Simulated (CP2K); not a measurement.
# PBE0/def2-SVPD run of BPH6 (SMILES [BH3-][PH3+])

Aim: the energy change on altering one bond length of BPH6 at PBE0/def2-SVPD, from 2 runs. 

The calculation is run with CP2K 2026.2.

## 1. Starting point

BPH6 has 8 atoms, charge 0, and is taken as a singlet. SMILES: `[BH3-][PH3+]`. Geometry: relaxed at PBE0-D4/def2-TZVP.

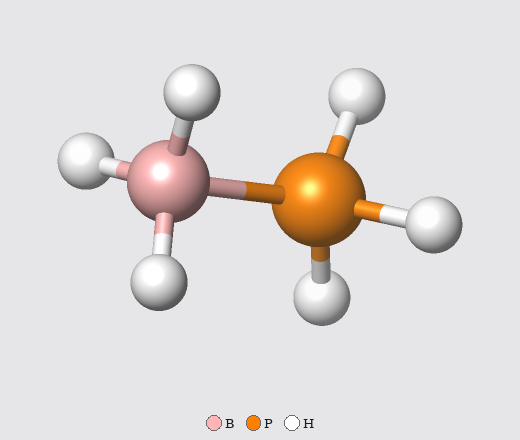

The structure, seen from a chosen angle (boron pink, phosphorus orange, hydrogen white).

## 2. A single-point energy at PBE0/def2-SVPD

Contents of run.inp:

```
&global
    project_name run
    run_type ENERGY
    print_level MEDIUM
&end global
&force_eval
    method Quickstep
    &dft
        basis_set_file_name ./def2_svpd.basis
        potential_file_name POTENTIAL
        charge 0
        multiplicity 1
        &qs
            method GAPW
            eps_default 1.0E-10
        &end qs
        &mgrid
            cutoff 280
            rel_cutoff 50
            ngrids 4
        &end mgrid
        &poisson
            periodic NONE
            poisson_solver WAVELET
        &end poisson
        &scf
            scf_guess ATOMIC
            eps_scf 1.0E-07
            max_scf 150
            added_mos 5
            &diagonalization
                algorithm STANDARD
            &end diagonalization
            &mixing
                method DIRECT_P_MIXING
                alpha 0.4
            &end mixing
        &end scf
        &xc
            &xc_functional
                &hyb_gga_xc_pbeh
                &end hyb_gga_xc_pbeh
            &end xc_functional
            &hf
                fraction 0.25
                &screening
                    eps_schwarz 1.0E-10
                    screen_on_initial_p F
                &end screening
                &interaction_potential
                    potential_type COULOMB
                &end interaction_potential
                &memory
                    max_memory 1050
                &end memory
            &end hf
        &end xc
        &print
            &moments
                periodic F
                reference COM
                max_moment 1
            &end moments
            &mo ON
                energies T
                occupation_numbers T
                ndigits 6
                &each
                    qs_scf 0
                &end each
                add_last NUMERIC
            &end mo
            &lowdin ON
            &end lowdin
            &hirshfeld OFF
            &end hirshfeld
            &mo_molden ON
                ndigits 8
            &end mo_molden
        &end print
    &end dft
    &subsys
        &cell
            abc [angstrom] 15.1 15.1 15.1
            periodic NONE
        &end cell
        &coord
            UNIT bohr
            B     -1.0508767     0.4293458    -1.7272097
            P      0.8199522    -0.3431743     1.2617701
            H     -3.2000622     0.6483650    -0.9828466
            H     -0.6950413    -1.3798780    -3.0764741
            H     -0.1048798     2.3700945    -2.4753523
            H      0.7914173     1.4280660     3.2480613
            H      3.4451597    -0.7186628     1.0338692
            H      0.1685636    -2.5420596     2.6127353
        &end coord
        &topology
            &center_coordinates
            &end center_coordinates
        &end topology
        &kind B
            basis_set def2-SVPD
            potential ALL
            lebedev_grid 194
            radial_grid 100
        &end kind
        &kind P
            basis_set def2-SVPD
            potential ALL
            lebedev_grid 194
            radial_grid 100
        &end kind
        &kind H
            basis_set def2-SVPD
            potential ALL
            lebedev_grid 194
            radial_grid 100
        &end kind
    &end subsys
&end force_eval
```

Started as:

```console
$ OMP_NUM_THREADS=1 cp2k.psmp -i run.inp -o run.out
```

Standard output:

```text
CP2K| version string:                                       CP2K version 2026.2
[...]
 GLOBAL| Method name                                                        CP2K
[...]
 GLOBAL| Run type                                                         ENERGY
[...]
 DFT| Spin restricted Kohn-Sham (RKS) calculation                            RKS
 DFT| Multiplicity                                                             1
[...]
 DFT| Charge                                                                   0
[...]
 FUNCTIONAL| HYB_GGA_XC_PBEH:
[...]
 QS| Method:                                                                GAPW
[...]
 QS| Density cutoff [a.u.]:                                                140.0
[...]
 QS| Relative density cutoff [a.u.]:                                        25.0
[...]
                             - Atoms:                                          8
[...]
                             - Spherical basis functions:                     92
[...]
 Number of electrons:                                                         26
[...]
     1 P_Mix/Diag. 0.40E+00    7.0     0.45180282      -369.6880097349 -3.70E+02
[...]
    14 DIIS/Diag.  0.45E-07    3.5     0.00000004      -369.4846641411 -1.71E-13
  *** SCF run converged in    14 steps ***
[...]
  Overlap energy of the core charge distribution:               0.00001179407075
  Self energy of the core charge distribution:               -172.32292144370371
  Core Hamiltonian energy:                                   -197.06801221890555
  Hartree energy:                                              42.09951489188981
  Exchange-correlation energy:                                 -4.66946831828592
  Hartree-Fock Exchange energy:                                -7.14544378198025
[...]
                     Mulliken Population Analysis
 #  Atom  Element  Kind  Atomic population                           Net charge
       1     B        1          6.079520                             -1.079520
       2     P        2         15.594031                             -0.594031
       3     H        3          0.743268                              0.256732
       4     H        3          0.743170                              0.256830
       5     H        3          0.743270                              0.256730
       6     H        3          0.698930                              0.301070
       7     H        3          0.698903                              0.301097
       8     H        3          0.698907                              0.301093
 # Total charge                             26.000000                 -0.000000
[...]
  Dipole moment [Debye]
    X=  0.2106939E+01 Y= -0.8700367E+00 Z=  0.3366277E+01  Total=      4.0654617
 ENERGY| Total FORCE_EVAL ( QS ) energy [hartree]           -369.484664141121982
[...]
```

Wall time 56 s (1 thread of Arm Neoverse V2, shared host); peak memory 1.5 GiB.

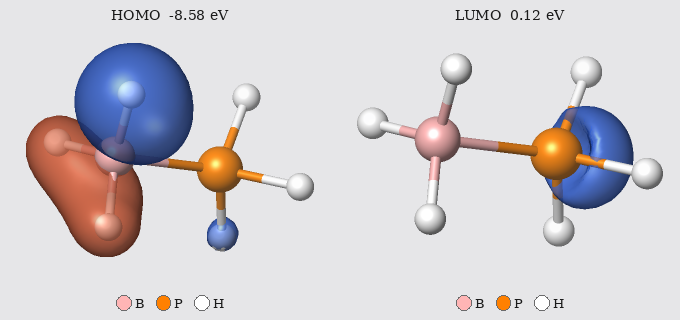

Frontier orbitals of this run, surfaces at ±0.2 Å^-3/2.

## 3. The distorted shape

Contents of gas.inp:

```
&GLOBAL
  PROJECT gas
  RUN_TYPE ENERGY
  PRINT_LEVEL MEDIUM
&END GLOBAL

&FORCE_EVAL
  METHOD QUICKSTEP
  &DFT
    BASIS_SET_FILE_NAME ./def2_svpd.basis
    POTENTIAL_FILE_NAME POTENTIAL
    CHARGE 0
    MULTIPLICITY 1
    &QS
      METHOD GAPW
      EPS_DEFAULT 1.0E-10
    &END QS
    &MGRID
      CUTOFF 280
      REL_CUTOFF 50
      NGRIDS 4
    &END MGRID
    ! cluster boundary conditions
    &POISSON
      PERIODIC NONE
      POISSON_SOLVER WAVELET
    &END POISSON
    ! SCF settings
    &SCF
      SCF_GUESS ATOMIC
      EPS_SCF 1.0E-07
      MAX_SCF 100
      ADDED_MOS 10
      &DIAGONALIZATION
        ALGORITHM STANDARD
      &END DIAGONALIZATION
      &MIXING
        METHOD DIRECT_P_MIXING
        ALPHA 0.4
      &END MIXING
    &END SCF
    &XC
      &XC_FUNCTIONAL
        &HYB_GGA_XC_PBEH
        &END HYB_GGA_XC_PBEH
      &END XC_FUNCTIONAL
      ! exact exchange
      &HF
        FRACTION 0.25
        &SCREENING
          EPS_SCHWARZ 1.0E-10
          SCREEN_ON_INITIAL_P F
        &END SCREENING
        &INTERACTION_POTENTIAL
          POTENTIAL_TYPE COULOMB
        &END INTERACTION_POTENTIAL
        &MEMORY
          MAX_MEMORY 1050
        &END MEMORY
      &END HF
    &END XC
    ! extra output
    &PRINT
      &MOMENTS
        PERIODIC F
        REFERENCE COM
        MAX_MOMENT 1
      &END MOMENTS
      &MO ON
        ENERGIES T
        OCCUPATION_NUMBERS T
        NDIGITS 6
        &EACH
          QS_SCF 0
        &END EACH
        ADD_LAST NUMERIC
      &END MO
      &LOWDIN ON
      &END LOWDIN
      &HIRSHFELD OFF
      &END HIRSHFELD
    &END PRINT
  &END DFT
  ! structure
  &SUBSYS
    ! box in angstrom
    &CELL
      ABC [angstrom] 15.1 15.1 15.1
      PERIODIC NONE
    &END CELL
    &COORD
      B     -0.706277    -0.080894    -0.795232
      P      0.283723    -0.489694     0.786468
      H     -1.843577     0.035006    -0.401332
      H     -0.517977    -1.038294    -1.509232
      H     -0.055500     1.254200    -1.309900
      H      0.268623     0.447606     1.837568
      H      1.672923    -0.688394     0.665868
      H     -0.060977    -1.653294     1.501368
    &END COORD
    &TOPOLOGY
      &CENTER_COORDINATES
      &END CENTER_COORDINATES
    &END TOPOLOGY
    &KIND B
      BASIS_SET def2-SVPD
      POTENTIAL ALL
      LEBEDEV_GRID 194
      RADIAL_GRID 100
    &END KIND
    &KIND P
      BASIS_SET def2-SVPD
      POTENTIAL ALL
      LEBEDEV_GRID 194
      RADIAL_GRID 100
    &END KIND
    &KIND H
      BASIS_SET def2-SVPD
      POTENTIAL ALL
      LEBEDEV_GRID 194
      RADIAL_GRID 100
    &END KIND
  &END SUBSYS
&END FORCE_EVAL
```

Started as:

```console
$ OMP_NUM_THREADS=1 cp2k.psmp gas.inp > gas.out
```

Standard output (excerpt; [...] marks lines left out):

```text
CP2K| version string:                                       CP2K version 2026.2
[...]
 GLOBAL| Method name                                                        CP2K
[...]
 GLOBAL| Run type                                                         ENERGY
[...]
 DFT| Spin restricted Kohn-Sham (RKS) calculation                            RKS
 DFT| Multiplicity                                                             1
[...]
 DFT| Charge                                                                   0
[...]
 FUNCTIONAL| HYB_GGA_XC_PBEH:
[...]
 QS| Method:                                                                GAPW
[...]
 QS| Density cutoff [a.u.]:                                                140.0
[...]
 QS| Relative density cutoff [a.u.]:                                        25.0
[...]
                             - Atoms:                                          8
[...]
                             - Spherical basis functions:                     92
[...]
 Number of electrons:                                                         26
[...]
     1 P_Mix/Diag. 0.40E+00    6.3     0.37453506      -369.5943691442 -3.70E+02
[...]
    14 DIIS/Diag.  0.92E-07    3.5     0.00000009      -369.4555825131 -3.98E-13
  *** SCF run converged in    14 steps ***
[...]
  Overlap energy of the core charge distribution:               0.00000800222650
  Self energy of the core charge distribution:               -172.32292144370371
  Core Hamiltonian energy:                                   -197.23952073671106
  Hartree energy:                                              42.24431968630932
  Exchange-correlation energy:                                 -4.61397048703187
  Hartree-Fock Exchange energy:                                -7.12514633438656
[...]
                     Mulliken Population Analysis
 #  Atom  Element  Kind  Atomic population                           Net charge
       1     B        1          5.900115                             -0.900115
       2     P        2         15.583682                             -0.583682
       3     H        3          0.752922                              0.247078
       4     H        3          0.752804                              0.247196
[...]
  Dipole moment [Debye]
    X=  0.1903685E+01 Y= -0.1381944E+01 Z=  0.3619002E+01  Total=      4.3163601
 ENERGY| Total FORCE_EVAL ( QS ) energy [hartree]           -369.455582513127354
[...]
```

Run time: 56 s. Hardware: 1 thread of Arm Neoverse V2, shared host; peak memory 1.5 GiB.

## 4. Results

Level: PBE0/def2-SVPD.

| quantity | value |
| --- | --- |
| first shape: total energy | -369.48466 Eh |
| first shape: dipole moment | 4.07 D |
| first shape: HOMO energy | -8.58 eV |
| first shape: LUMO energy | 0.12 eV |
| first shape: HOMO–LUMO gap | 8.69 eV |
| distorted shape: total energy | -369.45558 Eh |
| distorted shape: dipole moment | 4.32 D |
| distorted shape: HOMO energy | -7.73 eV |
| distorted shape: LUMO energy | 0.05 eV |
| distorted shape: HOMO–LUMO gap | 7.79 eV |
| energy change with the B1–H5 bond stretched from 1.209 to 1.572 Å | 0.791 eV |

What this shows: With the B1–H5 bond stretched from 1.209 to 1.572 Å the energy rises by 0.79 eV (76.4 kJ/mol). The first shape isn't relaxed at this level, so the change isn't measured from a minimum.
